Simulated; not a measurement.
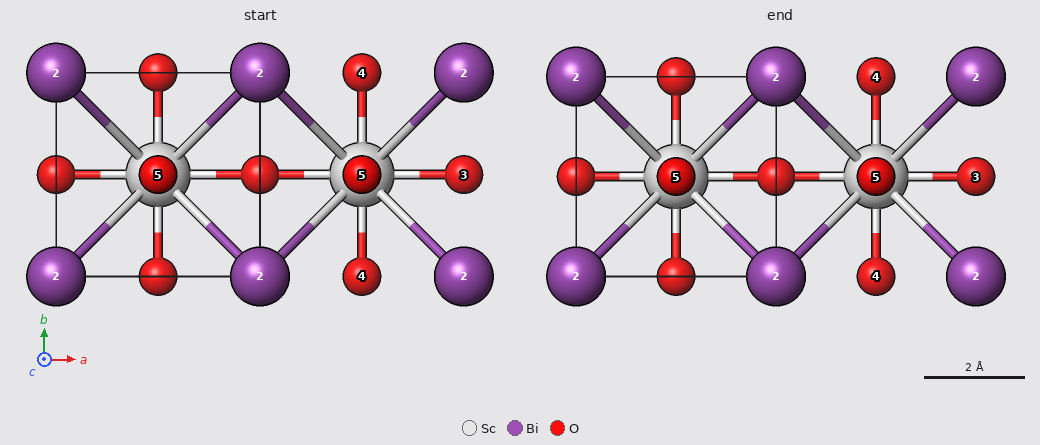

The structure of a crystal of ScBiO3 (built on the cubic perovskite type) (coarse preliminary run) before (left) and after (right) a relaxation, at one scale.

Style: ball-and-stick. Shown: the cell of the calculation, repeated 2 × 1 × 1 with one cell outlined, along the c axis.

Case: cubic perovskite type (Pm-3m, No. 221).

Theory: DFT PBEsol, scalar-relativistic, plane waves, PAW. Settings: plane-wave cutoff 420 eV; k-point mesh 4 × 4 × 4; occupations gaussian; smearing width 0.1 eV; no spin polarisation; cell and atoms relaxed; force threshold 0.04 eV/Å; at most 70 steps.

Question: Describe what moved and what it gained.

Answer: No atom moves by more than 0.005 Å relative to the cell. The drawn cell changes as follows: a = b = c 4.101 → 4.022 Å (−1.9 %); the volume changes by −5.7 %. Some distances before and after: Bi–Sc 3.552 → 3.483 Å, O–Sc 2.050 → 2.011 Å. The space group stays Pm-3m (No. 221). The energy falls by 0.107 eV per cell of the calculation in 3 accepted moves (5 points after the start). All forces vanish by symmetry, so only the cell relaxes. The pressure goes from −8.35 to −0.01 GPa. At 2 points the geometry stayed and the basis and grid were re-selected for the new cell (energy shift of 11.4 meV per cell of the calculation at most each time). Cost: 8.5 s on 1 thread of Arm Neoverse V2, on a shared host, peak memory 0.34 GiB.
